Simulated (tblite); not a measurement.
**Run report: B₆H₉Br, relaxed scan**

The run: relaxed scan of B₆H₉Br (nido-B6H10 (Br for H, site d on B)). Method and program: GFN2-xTB relaxed scan under a harmonic restraint, gas phase (tblite 0.8.0).

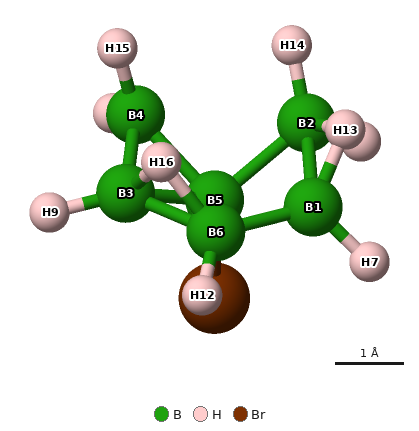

The structure as given in the input (ball-and-stick view, seen at a tilt; atoms are numbered from 1 in the order of the input). Bond lengths as drawn: B–B 1.63 to 1.86 Å, B–Br 1.97 Å and B–H 1.17 to 1.40 Å.

Input
```
{"job": {"xc": "GFN2-xTB", "basis": "xTB", "coordinate": [["d", [13, 3], 1], ["d", [13, 4], -1]], "kind": "drive"}, "charge": 0, "multiplicity": 1}
B     -0.920335    -1.330654    -0.069248
B     -1.308309     0.182309     0.942148
B      1.172096     0.297268    -0.979942
B      0.635579     1.611841     0.118136
B      0.410568    -0.076616     0.517864
B      0.301160    -1.109026    -1.125775
H     -1.067894    -2.352573     0.497704
H     -1.617398    -0.169791     2.025466
H      2.210517     0.618426    -1.417412
H      1.108682     2.185883     1.024755
Br     1.539952    -0.776810     1.970828
H      0.884915    -1.982547    -1.652368
H     -1.953994    -0.625341     0.004893
H     -1.816363     1.207436     0.676446
H      0.149131     2.330457    -0.679033
H      0.262243     0.014300    -1.883425
```

The first line tells a small driver script what to run in tblite; the rest is the geometry in Å.

Run on 1 CPU thread, shared host.

Run as:
```bash
OMP_NUM_THREADS=1 python <driver script> task.json out
```

Output
```
point  coordinate     E/eV
  0     -0.197     -435.79087
  1     -0.338     -435.85792
  2     -0.479     -435.91601
  3     -0.625     -435.97364
  4     -0.775     -436.05577
  5     -0.907     -436.11468
  6     -1.034     -436.13580
  7     -1.161     -436.11340
```

Summary

| quantity | value |
| --- | --- |
| outcome | converged |
| wall time | 1.1 s |
| peak memory | 0.18 GiB |

Hardware used: one thread of Arm Neoverse V1. The machine was shared with other jobs.
